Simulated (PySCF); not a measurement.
```xyz
17
charge 0, multiplicity 1
N     2.7629   -0.2216   -0.0446
C     1.7410    0.7413    0.3268
C     0.3015    0.3158    0.1184
C    -0.0609   -0.5293   -0.9225
C    -1.3756   -0.9322   -1.0831
C    -2.3477   -0.4944   -0.2014
C    -2.0009    0.3639    0.8293
C    -0.6874    0.7669    0.9855
H     2.7577   -0.3817   -1.0457
H     2.5815   -1.1120    0.4077
H     1.9323    1.6591   -0.2415
H     1.8881    0.9757    1.3857
H     0.6871   -0.8792   -1.6224
H    -1.6360   -1.5938   -1.8972
H    -3.3713   -0.8212   -0.3138
H    -2.7575    0.7210    1.5138
H    -0.4217    1.4337    1.7950
```

Geometry: an image of a reaction path computed with GFN2-xTB, not a minimum.

Work out the structure from the coordinates.

The molecule is C7H9N. Its SMILES string is `NCc1ccccc1`. Independent rings (smallest set): 1 of 6 members, 1 of them aromatic. Among its groups: primary amine. Coordination: 1 N trigonal pyramidal; 1 C tetrahedral; 6 C trigonal planar.

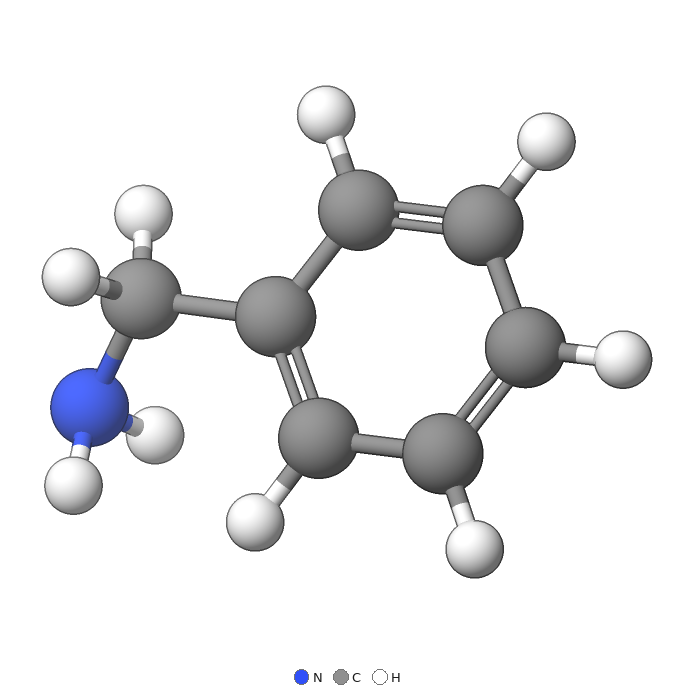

The PBE0/pcSseg-1 NMR shielding run behind this (17 atoms in its input) needed 78 s of wall time on one thread (processor not recorded).
